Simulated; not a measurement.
**C₁₀H₁₄Br₂O₄V (charge −1): density, localisation and related maps**

Input file:

```
crystal:
  periodic: [false, false, false]
  atoms:
    - {symbol: V, position_ang: [0.002514, -0.002602, 0.004293]}
    - {symbol: Br, position_ang: [-0.062787, -0.075401, 2.562697]}
    - {symbol: Br, position_ang: [0.068108, 0.069944, -2.554681]}
    - {symbol: O, position_ang: [1.888180, 0.011740, 0.037204]}
    - {symbol: C, position_ang: [2.763294, 0.962418, 0.011863]}
    - {symbol: C, position_ang: [4.206661, 0.523650, -0.006324]}
    - {symbol: C, position_ang: [2.391085, 2.322363, -0.002446]}
    - {symbol: C, position_ang: [1.041597, 2.731373, 0.012827]}
    - {symbol: C, position_ang: [0.642418, 4.186125, -0.010831]}
    - {symbol: O, position_ang: [0.067455, 1.882804, 0.041402]}
    - {symbol: H, position_ang: [4.904119, 1.383088, -0.030138]}
    - {symbol: H, position_ang: [4.426798, -0.095874, 0.889002]}
    - {symbol: H, position_ang: [4.393054, -0.117610, -0.893939]}
    - {symbol: H, position_ang: [3.178576, 3.088699, -0.024131]}
    - {symbol: H, position_ang: [1.520517, 4.860319, -0.018240]}
    - {symbol: H, position_ang: [0.012332, 4.421564, 0.872965]}
    - {symbol: H, position_ang: [0.023100, 4.390795, -0.910086]}
    - {symbol: O, position_ang: [-1.883989, -0.011624, -0.028338]}
    - {symbol: C, position_ang: [-2.760980, -0.960454, -0.007272]}
    - {symbol: C, position_ang: [-4.203377, -0.518684, 0.016185]}
    - {symbol: C, position_ang: [-2.391972, -2.321510, 0.000006]}
    - {symbol: C, position_ang: [-1.043616, -2.733602, -0.015479]}
    - {symbol: C, position_ang: [-0.647477, -4.189271, -0.002773]}
    - {symbol: O, position_ang: [-0.067552, -1.886701, -0.036203]}
    - {symbol: H, position_ang: [-4.903137, -1.376581, 0.018672]}
    - {symbol: H, position_ang: [-4.391304, 0.102624, 0.917709]}
    - {symbol: H, position_ang: [-4.418673, 0.121755, -0.865323]}
    - {symbol: H, position_ang: [-3.181216, -3.086169, 0.016673]}
    - {symbol: H, position_ang: [-1.527127, -4.861398, 0.007557]}
    - {symbol: H, position_ang: [-0.021406, -4.400462, 0.890205]}
    - {symbol: H, position_ang: [-0.025166, -4.421327, -0.893045]}
basis:
  gaussian: {orbitals: def2-TZVP, fitting: {mean_field: def2-universal-jkfit}, initial_orbitals: start.molden}
total_charge: -1
hamiltonian: {xc: pbe0, dispersion: d4}
scf: {omitted_lower_state_checks: [starts]}
output: {orbitals: {seedname: orbitals}}
```

Run with:

```sh
dft run in.yaml --threads 2 --pin off --events-out ev --progress --plain --max-ram 32768MiB --backend cuda --devices 0, --max-vram 18GiB
```

Geometry: PBE-D4/def2-SVP.

These are results of RKS PBE0-D4/def2-TZVP, not measurements.

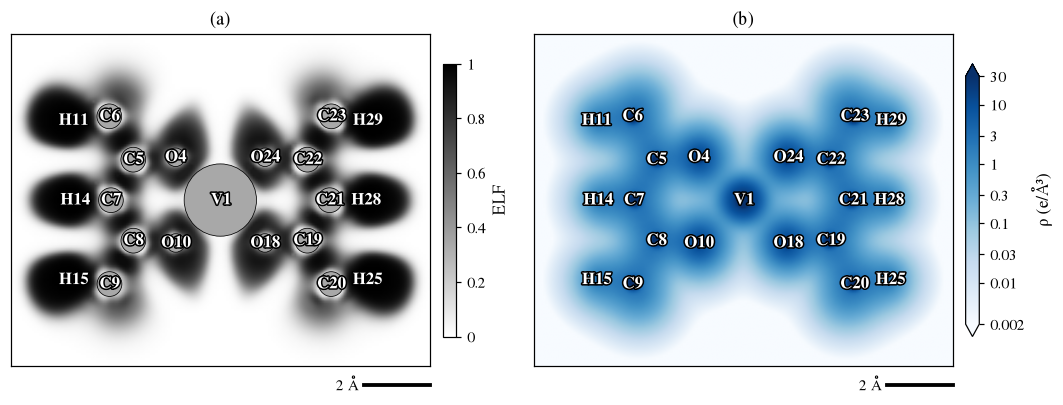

Figure 1. (a) ELF; (b) electron density on the plane of atoms O18, C19 and C20. Grey discs cover the atomic cores in the ELF map.

**Describe what can be read from this map.**

The section cuts through V, O, C and H sites. C–O (1.29 Å): ρ at the midpoint is about 2.7 e/Å³; the ELF peaks at about 0.85 between the atoms; a short, strongly polar bond. C–C (1.41 Å): ρ is about 2.1 e/Å³ halfway; the ELF peaks at about 0.95 between the atoms: a covalent bond. V–O (1.89 Å): the density is about 0.77 e/Å³ at the midpoint; the ELF peaks at about 0.90 in the valence shell of O, 0.6 Å from its nucleus, and is about 0.20 at the midpoint. C–H (1.10 Å): ρ is about 1.9 e/Å³ halfway; the ELF climbs to about 1 towards the hydrogen, as it does in any bond to H (an ordinary covalent bond to hydrogen). C–C (1.51 Å): ρ is about 1.8 e/Å³ halfway; the ELF peaks at about 0.95 between the atoms (a shared electron pair).

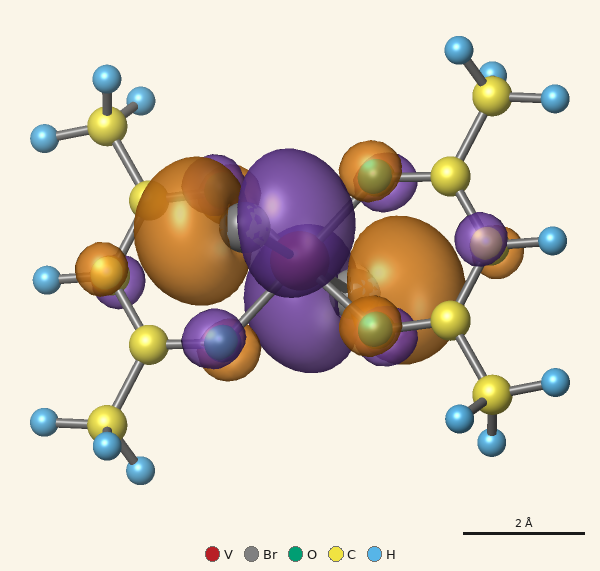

Figure 2. The HOMO−1 at ±0.08 Å⁻³ᐟ² (orange and purple are the two phases), seen at a tilt.

**Describe this orbital and give its energy.**

Its weight (Hirshfeld) is mainly on Br2 (about 40 %) and Br3 (about 40 %); largely a combination of lone pairs on Br2 and Br3. Its energy is −2.85 eV.

Run time: the PBE0-D4/def2-TZVP single point behind this (31 atoms in its input) took 8.5 s on one NVIDIA H100 GPU, with 2 threads of AMD EPYC 7R13. The host and GPU were shared with other jobs. The program was a development build.
